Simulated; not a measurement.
# CH8SSn: molecular dynamics (part 1 of 3)

- system: CH8SSn
- method: RKS BHLYP-D4/def2-SVP

It belongs to a series of runs on one base structure; here: dynamics from the highest image of the converged band.

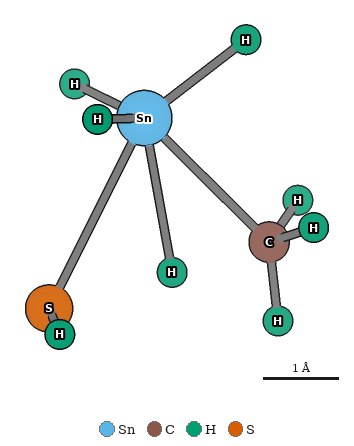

**Figure 1.** The structure as given in the input (ball-and-stick view, seen at a tilt). Sticks mark near contacts. Bond lengths as drawn: C–H 1.09 to 1.10 Å, C–Sn 2.43 Å, H–S 1.34 Å, H–Sn 1.69 to 2.16 Å and S–Sn 2.89 Å.

**The input**
```yaml
crystal:
  periodic: [false, false, false]
  atoms:
    - { symbol: Sn, position_ang: [0.192358, 0.145932, 0.036553] }
    - { symbol: C, position_ang: [-0.008807, 0.055979, 2.454311] }
    - { symbol: H, position_ang: [-1.093677, -0.066774, 2.424844] }
    - { symbol: H, position_ang: [0.483643, -0.914265, 2.546632] }
    - { symbol: H, position_ang: [0.220649, 0.622691, 3.364256] }
    - { symbol: H, position_ang: [1.720623, -0.195917, -0.61803] }
    - { symbol: H, position_ang: [-0.864395, 1.253177, -0.690566] }
    - { symbol: H, position_ang: [-0.637514, -1.369002, 0.12426] }
    - { symbol: S, position_ang: [1.439292, 2.484661, 1.176179] }
    - { symbol: H, position_ang: [2.642353, 1.906937, 1.315891] }
    - { symbol: H, position_ang: [0.628772, 1.137981, 1.90297] }
basis:
  gaussian: { orbitals: def2-SVP }
hamiltonian:
  xc: { name: BHLYP }
  dispersion: d4
md:
  timestep: 0.5
  n_steps: 184
  ensemble: nve
  temperature: 100.0
  initial_velocities: maxwell_boltzmann
  seed: 4155
```

Command:
```bash
dft run input.yaml --threads 2 --pin off --max-ram 3072MiB --backend cpu --events-out ev --progress --plain --runs-dir out
```

**What the program printed**
```
Engine: dft, aarch64-unknown-linux-gnu
Functional definition: BHLYP
  parameter a = 0.5
  exchange = (1 - a)*b88_x + a*exact_x
  correlation = lyp_c
1145 factors; integrals over basis functions are off by at most 3.7e-4 eV
mean field evaluation 1: about -17821.2677 eV, gradient 3.3e1 eV
mean field evaluation 2: about -17821.9609 eV, gradient 2.8e1 eV
mean field evaluation 4: about -17824.0442 eV, gradient 1.2e0 eV
mean field evaluation 8: about -17824.0991 eV, gradient 1.4e-2 eV
mean field -17824.09909629 eV, -655.0235601804 hartree, gradient 7.3e-5 eV, S^2 0.000000; 0 other end points of the search recorded, 0 dependent functions left out
the calculation of the forces begins
reference -17824.09927779 eV, -655.0235668502 hartree; 26, 26 occupied and 72, 72 virtual orbitals, 1145 factors
md step     0: t =     0.00 fs  T =   100.0 K  F+E_penalty+E_count = -17824.40931479 eV  E_kin = 0.116334 eV  conserved = -17824.29298079 eV  (25 SCF iters)
these checks for a lower state are left out or cut short: starts, cluster_reference, orbital_swaps, neighbouring_geometries, increment
1145 factors; integrals over basis functions are off by at most 3.7e-4 eV
mean field evaluation 16: about -17824.0427 eV, gradient 8.0e-1 eV
mean field -17824.09464428 eV, -655.0233965721 hartree, gradient 1.1e-5 eV, S^2 0.000000; 0 other end points of the search recorded, 0 dependent functions left out
the calculation of the forces begins
reference -17824.09482570 eV, -655.0234032390 hartree; 26, 26 occupied and 72, 72 virtual orbitals, 1145 factors
md step     1: t =     0.50 fs  T =    96.3 K  F+E_penalty+E_count = -17824.40486631 eV  E_kin = 0.112004 eV  conserved = -17824.29286199 eV  (32 SCF iters)
[... from here on the SCF iterations and repeated set-up lines of each step are left out, up to the last step ...]
md step     2: t =     1.00 fs  T =    86.1 K  F+E_penalty+E_count = -17824.39274089 eV  E_kin = 0.100121 eV  conserved = -17824.29262028 eV  (25 SCF iters)
md step     3: t =     1.50 fs  T =    72.5 K  F+E_penalty+E_count = -17824.37662243 eV  E_kin = 0.084284 eV  conserved = -17824.29233818 eV  (25 SCF iters)
md step     4: t =     2.00 fs  T =    59.1 K  F+E_penalty+E_count = -17824.36089631 eV  E_kin = 0.068804 eV  conserved = -17824.29209280 eV  (25 SCF iters)
md step     5: t =     2.50 fs  T =    49.4 K  F+E_penalty+E_count = -17824.34941402 eV  E_kin = 0.057472 eV  conserved = -17824.29194161 eV  (24 SCF iters)
md step     6: t =     3.00 fs  T =    45.3 K  F+E_penalty+E_count = -17824.34456426 eV  E_kin = 0.052650 eV  conserved = -17824.29191424 eV  (25 SCF iters)
md step     7: t =     3.50 fs  T =    47.1 K  F+E_penalty+E_count = -17824.34678240 eV  E_kin = 0.054771 eV  conserved = -17824.29201186 eV  (24 SCF iters)
md step     8: t =     4.00 fs  T =    53.6 K  F+E_penalty+E_count = -17824.35453173 eV  E_kin = 0.062324 eV  conserved = -17824.29220772 eV  (26 SCF iters)
md step     9: t =     4.50 fs  T =    62.1 K  F+E_penalty+E_count = -17824.36473777 eV  E_kin = 0.072286 eV  conserved = -17824.29245169 eV  (25 SCF iters)
md step    10: t =     5.00 fs  T =    69.6 K  F+E_penalty+E_count = -17824.37360855 eV  E_kin = 0.080933 eV  conserved = -17824.29267528 eV  (25 SCF iters)
md step    11: t =     5.50 fs  T =    73.0 K  F+E_penalty+E_count = -17824.37773830 eV  E_kin = 0.084936 eV  conserved = -17824.29280235 eV  (25 SCF iters)
md step    12: t =     6.00 fs  T =    70.9 K  F+E_penalty+E_count = -17824.37529887 eV  E_kin = 0.082527 eV  conserved = -17824.29277141 eV  (26 SCF iters)
md step    13: t =     6.50 fs  T =    63.9 K  F+E_penalty+E_count = -17824.36695718 eV  E_kin = 0.074388 eV  conserved = -17824.29256960 eV  (26 SCF iters)
md step    14: t =     7.00 fs  T =    54.8 K  F+E_penalty+E_count = -17824.35600742 eV  E_kin = 0.063747 eV  conserved = -17824.29226029 eV  (26 SCF iters)
md step    15: t =     7.50 fs  T =    47.6 K  F+E_penalty+E_count = -17824.34732709 eV  E_kin = 0.055350 eV  conserved = -17824.29197661 eV  (25 SCF iters)
md step    16: t =     8.00 fs  T =    46.0 K  F+E_penalty+E_count = -17824.34532515 eV  E_kin = 0.053468 eV  conserved = -17824.29185725 eV  (26 SCF iters)
md step    17: t =     8.50 fs  T =    51.5 K  F+E_penalty+E_count = -17824.35185101 eV  E_kin = 0.059890 eV  conserved = -17824.29196085 eV  (26 SCF iters)
md step    18: t =     9.00 fs  T =    62.8 K  F+E_penalty+E_count = -17824.36532209 eV  E_kin = 0.073096 eV  conserved = -17824.29222631 eV  (26 SCF iters)
md step    19: t =     9.50 fs  T =    76.6 K  F+E_penalty+E_count = -17824.38164008 eV  E_kin = 0.089124 eV  conserved = -17824.29251613 eV  (26 SCF iters)
md step    20: t =    10.00 fs  T =    89.0 K  F+E_penalty+E_count = -17824.39627357 eV  E_kin = 0.103572 eV  conserved = -17824.29270196 eV  (32 SCF iters)
md step    21: t =    10.50 fs  T =    97.6 K  F+E_penalty+E_count = -17824.40624979 eV  E_kin = 0.113525 eV  conserved = -17824.29272522 eV  (32 SCF iters)
md step    22: t =    11.00 fs  T =   101.9 K  F+E_penalty+E_count = -17824.41112501 eV  E_kin = 0.118521 eV  conserved = -17824.29260441 eV  (32 SCF iters)
md step    23: t =    11.50 fs  T =   103.5 K  F+E_penalty+E_count = -17824.41277410 eV  E_kin = 0.120367 eV  conserved = -17824.29240742 eV  (32 SCF iters)
md step    24: t =    12.00 fs  T =   105.0 K  F+E_penalty+E_count = -17824.41438236 eV  E_kin = 0.122165 eV  conserved = -17824.29221758 eV  (31 SCF iters)
md step    25: t =    12.50 fs  T =   109.2 K  F+E_penalty+E_count = -17824.41915658 eV  E_kin = 0.127049 eV  conserved = -17824.29210753 eV  (31 SCF iters)
md step    26: t =    13.00 fs  T =   117.8 K  F+E_penalty+E_count = -17824.42918107 eV  E_kin = 0.137060 eV  conserved = -17824.29212105 eV  (31 SCF iters)
md step    27: t =    13.50 fs  T =   131.1 K  F+E_penalty+E_count = -17824.44471865 eV  E_kin = 0.152458 eV  conserved = -17824.29226048 eV  (31 SCF iters)
md step    28: t =    14.00 fs  T =   147.6 K  F+E_penalty+E_count = -17824.46414756 eV  E_kin = 0.171664 eV  conserved = -17824.29248397 eV  (30 SCF iters)
md step    29: t =    14.50 fs  T =   164.9 K  F+E_penalty+E_count = -17824.48457828 eV  E_kin = 0.191863 eV  conserved = -17824.29271530 eV  (31 SCF iters)
md step    30: t =    15.00 fs  T =   180.6 K  F+E_penalty+E_count = -17824.50298942 eV  E_kin = 0.210119 eV  conserved = -17824.29287040 eV  (31 SCF iters)
md step    31: t =    15.50 fs  T =   193.1 K  F+E_penalty+E_count = -17824.51747821 eV  E_kin = 0.224585 eV  conserved = -17824.29289324 eV  (32 SCF iters)
md step    32: t =    16.00 fs  T =   202.3 K  F+E_penalty+E_count = -17824.52808695 eV  E_kin = 0.235303 eV  conserved = -17824.29278382 eV  (32 SCF iters)
md step    33: t =    16.50 fs  T =   209.9 K  F+E_penalty+E_count = -17824.53680587 eV  E_kin = 0.244210 eV  conserved = -17824.29259555 eV  (32 SCF iters)
md step    34: t =    17.00 fs  T =   218.7 K  F+E_penalty+E_count = -17824.54677568 eV  E_kin = 0.254368 eV  conserved = -17824.29240720 eV  (32 SCF iters)
md step    35: t =    17.50 fs  T =   231.0 K  F+E_penalty+E_count = -17824.56107918 eV  E_kin = 0.268783 eV  conserved = -17824.29229577 eV  (32 SCF iters)
md step    36: t =    18.00 fs  T =   248.6 K  F+E_penalty+E_count = -17824.58152490 eV  E_kin = 0.289203 eV  conserved = -17824.29232198 eV  (27 SCF iters)
md step    37: t =    18.50 fs  T =   270.9 K  F+E_penalty+E_count = -17824.60769490 eV  E_kin = 0.315187 eV  conserved = -17824.29250807 eV  (32 SCF iters)
md step    38: t =    19.00 fs  T =   295.6 K  F+E_penalty+E_count = -17824.63664021 eV  E_kin = 0.343837 eV  conserved = -17824.29280358 eV  (32 SCF iters)
md step    39: t =    19.50 fs  T =   318.6 K  F+E_penalty+E_count = -17824.66369862 eV  E_kin = 0.370613 eV  conserved = -17824.29308552 eV  (33 SCF iters, 3 dispersion substeps)
md step    40: t =    20.00 fs  T =   336.2 K  F+E_penalty+E_count = -17824.68439030 eV  E_kin = 0.391173 eV  conserved = -17824.29321757 eV  (33 SCF iters, 3 dispersion substeps)
md step    41: t =    20.50 fs  T =   346.8 K  F+E_penalty+E_count = -17824.69651677 eV  E_kin = 0.403393 eV  conserved = -17824.29312398 eV  (32 SCF iters, 3 dispersion substeps)
md step    42: t =    21.00 fs  T =   351.2 K  F+E_penalty+E_count = -17824.70136312 eV  E_kin = 0.408541 eV  conserved = -17824.29282207 eV  (33 SCF iters, 3 dispersion substeps)
md step    43: t =    21.50 fs  T =   353.4 K  F+E_penalty+E_count = -17824.70348306 eV  E_kin = 0.411079 eV  conserved = -17824.29240406 eV  (33 SCF iters, 3 dispersion substeps)
md step    44: t =    22.00 fs  T =   358.7 K  F+E_penalty+E_count = -17824.70930007 eV  E_kin = 0.417304 eV  conserved = -17824.29199630 eV  (33 SCF iters, 3 dispersion substeps)
md step    45: t =    22.50 fs  T =   372.6 K  F+E_penalty+E_count = -17824.72514055 eV  E_kin = 0.433422 eV  conserved = -17824.29171893 eV  (32 SCF iters, 3 dispersion substeps)
md step    46: t =    23.00 fs  T =   398.6 K  F+E_penalty+E_count = -17824.75533456 eV  E_kin = 0.463678 eV  conserved = -17824.29165619 eV  (33 SCF iters, 3 dispersion substeps)
md step    47: t =    23.50 fs  T =   437.6 K  F+E_penalty+E_count = -17824.80087880 eV  E_kin = 0.509042 eV  conserved = -17824.29183728 eV  (32 SCF iters, 3 dispersion substeps)
md step    48: t =    24.00 fs  T =   487.2 K  F+E_penalty+E_count = -17824.85897775 eV  E_kin = 0.566749 eV  conserved = -17824.29222898 eV  (32 SCF iters, 3 dispersion substeps)
md step    49: t =    24.50 fs  T =   542.3 K  F+E_penalty+E_count = -17824.92358293 eV  E_kin = 0.630844 eV  conserved = -17824.29273907 eV  (31 SCF iters, 3 dispersion substeps)
md step    50: t =    25.00 fs  T =   596.2 K  F+E_penalty+E_count = -17824.98686897 eV  E_kin = 0.693639 eV  conserved = -17824.29323039 eV  (32 SCF iters, 3 dispersion substeps)
md step    51: t =    25.50 fs  T =   642.9 K  F+E_penalty+E_count = -17825.04141283 eV  E_kin = 0.747867 eV  conserved = -17824.29354563 eV  (31 SCF iters, 3 dispersion substeps)
md step    52: t =    26.00 fs  T =   678.3 K  F+E_penalty+E_count = -17825.08262174 eV  E_kin = 0.789062 eV  conserved = -17824.29355971 eV  (33 SCF iters, 3 dispersion substeps)
md step    53: t =    26.50 fs  T =   702.6 K  F+E_penalty+E_count = -17825.11060315 eV  E_kin = 0.817357 eV  conserved = -17824.29324585 eV  (28 SCF iters, 3 dispersion substeps)
md step    54: t =    27.00 fs  T =   720.1 K  F+E_penalty+E_count = -17825.13048577 eV  E_kin = 0.837767 eV  conserved = -17824.29271869 eV  (32 SCF iters, 3 dispersion substeps)
md step    55: t =    27.50 fs  T =   737.9 K  F+E_penalty+E_count = -17825.15060898 eV  E_kin = 0.858409 eV  conserved = -17824.29220030 eV  (33 SCF iters, 3 dispersion substeps)
md step    56: t =    28.00 fs  T =   762.6 K  F+E_penalty+E_count = -17825.17912238 eV  E_kin = 0.887210 eV  conserved = -17824.29191255 eV  (32 SCF iters, 3 dispersion substeps)
md step    57: t =    28.50 fs  T =   798.2 K  F+E_penalty+E_count = -17825.22058435 eV  E_kin = 0.928615 eV  conserved = -17824.29196926 eV  (32 SCF iters, 3 dispersion substeps)
md step    58: t =    29.00 fs  T =   844.0 K  F+E_penalty+E_count = -17825.27417882 eV  E_kin = 0.981846 eV  conserved = -17824.29233327 eV  (32 SCF iters, 3 dispersion substeps)
md step    59: t =    29.50 fs  T =   895.2 K  F+E_penalty+E_count = -17825.33424749 eV  E_kin = 1.041405 eV  conserved = -17824.29284231 eV  (32 SCF iters, 3 dispersion substeps)
md step    60: t =    30.00 fs  T =   945.1 K  F+E_penalty+E_count = -17825.39276513 eV  E_kin = 1.099481 eV  conserved = -17824.29328390 eV  (32 SCF iters, 3 dispersion substeps)
md step    61: t =    30.50 fs  T =   987.8 K  F+E_penalty+E_count = -17825.44262157 eV  E_kin = 1.149133 eV  conserved = -17824.29348819 eV  (32 SCF iters, 3 dispersion substeps)
md step    62: t =    31.00 fs  T =  1020.3 K  F+E_penalty+E_count = -17825.48029677 eV  E_kin = 1.186905 eV  conserved = -17824.29339222 eV  (33 SCF iters, 3 dispersion substeps)
md step    63: t =    31.50 fs  T =  1043.4 K  F+E_penalty+E_count = -17825.50691285 eV  E_kin = 1.213863 eV  conserved = -17824.29304977 eV  (33 SCF iters, 3 dispersion substeps)
md step    64: t =    32.00 fs  T =  1061.5 K  F+E_penalty+E_count = -17825.52748878 eV  E_kin = 1.234898 eV  conserved = -17824.29259038 eV  (33 SCF iters, 3 dispersion substeps)
md step    65: t =    32.50 fs  T =  1080.3 K  F+E_penalty+E_count = -17825.54897604 eV  E_kin = 1.256812 eV  conserved = -17824.29216398 eV  (32 SCF iters, 3 dispersion substeps)
md step    66: t =    33.00 fs  T =  1105.5 K  F+E_penalty+E_count = -17825.57792665 eV  E_kin = 1.286032 eV  conserved = -17824.29189423 eV  (32 SCF iters, 3 dispersion substeps)
md step    67: t =    33.50 fs  T =  1140.4 K  F+E_penalty+E_count = -17825.61853737 eV  E_kin = 1.326687 eV  conserved = -17824.29185079 eV  (30 SCF iters, 3 dispersion substeps)
md step    68: t =    34.00 fs  T =  1185.8 K  F+E_penalty+E_count = -17825.67152736 eV  E_kin = 1.379486 eV  conserved = -17824.29204102 eV  (31 SCF iters, 3 dispersion substeps)
md step    69: t =    34.50 fs  T =  1239.2 K  F+E_penalty+E_count = -17825.73400042 eV  E_kin = 1.441584 eV  conserved = -17824.29241636 eV  (31 SCF iters, 3 dispersion substeps)
md step    70: t =    35.00 fs  T =  1295.7 K  F+E_penalty+E_count = -17825.80021710 eV  E_kin = 1.507334 eV  conserved = -17824.29288269 eV  (31 SCF iters, 3 dispersion substeps)
md step    71: t =    35.50 fs  T =  1349.4 K  F+E_penalty+E_count = -17825.86310688 eV  E_kin = 1.569795 eV  conserved = -17824.29331223 eV  (27 SCF iters, 3 dispersion substeps)
md step    72: t =    36.00 fs  T =  1394.9 K  F+E_penalty+E_count = -17825.91629841 eV  E_kin = 1.622732 eV  conserved = -17824.29356595 eV  (31 SCF iters, 3 dispersion substeps)
md step    73: t =    36.50 fs  T =  1429.3 K  F+E_penalty+E_count = -17825.95627895 eV  E_kin = 1.662743 eV  conserved = -17824.29353564 eV  (31 SCF iters, 3 dispersion substeps)
md step    74: t =    37.00 fs  T =  1453.4 K  F+E_penalty+E_count = -17825.98399166 eV  E_kin = 1.690787 eV  conserved = -17824.29320447 eV  (31 SCF iters, 3 dispersion substeps)
md step    75: t =    37.50 fs  T =  1471.9 K  F+E_penalty+E_count = -17826.00498498 eV  E_kin = 1.712302 eV  conserved = -17824.29268280 eV  (31 SCF iters, 3 dispersion substeps)
md step    76: t =    38.00 fs  T =  1491.8 K  F+E_penalty+E_count = -17826.02761610 eV  E_kin = 1.735436 eV  conserved = -17824.29218025 eV  (30 SCF iters, 3 dispersion substeps)
md step    77: t =    38.50 fs  T =  1519.7 K  F+E_penalty+E_count = -17826.05978532 eV  E_kin = 1.767872 eV  conserved = -17824.29191344 eV  (31 SCF iters, 3 dispersion substeps)
md step    78: t =    39.00 fs  T =  1559.0 K  F+E_penalty+E_count = -17826.10560271 eV  E_kin = 1.813596 eV  conserved = -17824.29200624 eV  (30 SCF iters, 3 dispersion substeps)
md step    79: t =    39.50 fs  T =  1608.4 K  F+E_penalty+E_count = -17826.16350902 eV  E_kin = 1.871076 eV  conserved = -17824.29243320 eV  (30 SCF iters, 3 dispersion substeps)
md step    80: t =    40.00 fs  T =  1662.2 K  F+E_penalty+E_count = -17826.22671775 eV  E_kin = 1.933692 eV  conserved = -17824.29302554 eV  (30 SCF iters, 3 dispersion substeps)
md step    81: t =    40.50 fs  T =  1712.6 K  F+E_penalty+E_count = -17826.28585815 eV  E_kin = 1.992315 eV  conserved = -17824.29354306 eV  (30 SCF iters, 3 dispersion substeps)
md step    82: t =    41.00 fs  T =  1752.6 K  F+E_penalty+E_count = -17826.33269748 eV  E_kin = 2.038913 eV  conserved = -17824.29378413 eV  (30 SCF iters, 3 dispersion substeps)
md step    83: t =    41.50 fs  T =  1779.0 K  F+E_penalty+E_count = -17826.36327191 eV  E_kin = 2.069600 eV  conserved = -17824.29367204 eV  (31 SCF iters, 3 dispersion substeps)
md step    84: t =    42.00 fs  T =  1793.0 K  F+E_penalty+E_count = -17826.37911631 eV  E_kin = 2.085844 eV  conserved = -17824.29327192 eV  (31 SCF iters, 3 dispersion substeps)
md step    85: t =    42.50 fs  T =  1799.6 K  F+E_penalty+E_count = -17826.38631108 eV  E_kin = 2.093568 eV  conserved = -17824.29274331 eV  (31 SCF iters, 3 dispersion substeps)
```

The BHLYP-D4/def2-SVP dynamics run behind this (11 atoms in its input) took 7.7 min (wall time) on 2 threads of Arm Neoverse V2, with a peak memory of 0.22 GiB. The host was shared with other jobs. The program was a development build.
